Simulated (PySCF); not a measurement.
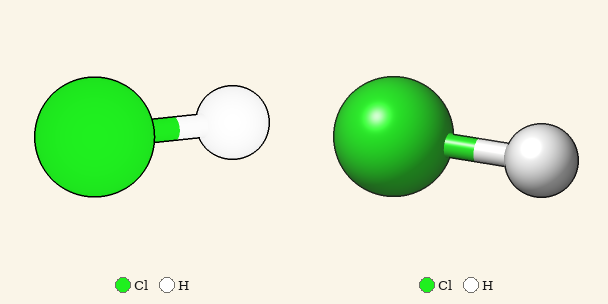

Simulated data, not a measurement (program: PySCF).

The same structure drawn twice, from different directions.

What does the picture show?

Formula HCl. This geometry has C∞v symmetry.

Time and hardware: the PBE0-D4/def2-TZVP relaxation behind this (2 atoms in its input) needed 3.7 s (wall time) on 4 threads of Intel Xeon at 2.5 GHz. The host was shared with other jobs.
